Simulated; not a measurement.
# The band structure of TiSe₂

A single layer of TiSe₂ with a hexagonal cell, 3.2 Å from its lowest to its highest nuclei, a = 3.493 Å in the plane. The bands below were calculated with the PBE functional (a plane-wave cutoff of 420 eV and 12 × 12 × 1 k-points). Dots are the computed points. Zero is the top of the valence band.

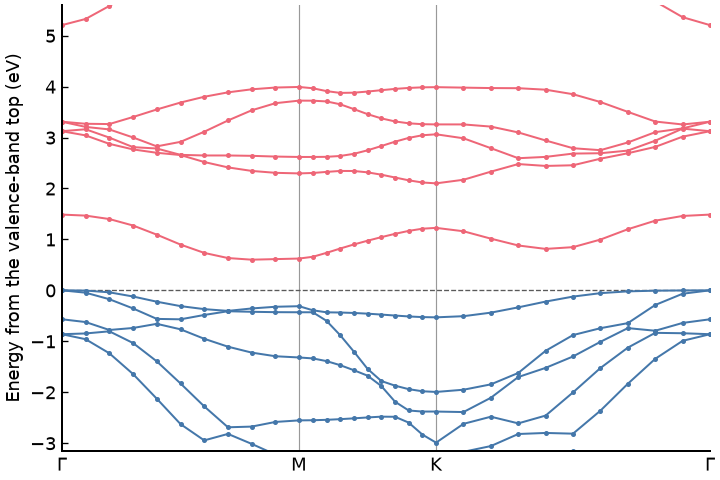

On the lines shown, the highest filled state is at Γ, the lowest empty one between M and Γ (about 20 % of the way from M). That makes an indirect gap of 0.60 eV. Vertical transitions start at 0.94 eV, at M. Gaps from PBE tend to fall short of measured ones, often by a third or more. Spin–orbit coupling isn't included.

Run time: 8.8 s on 8 threads of Arm Neoverse V2, shared host (SCF and bands, PBE, TiSe2, 3 atoms, k-mesh 12×12×1, cutoff 420 eV).
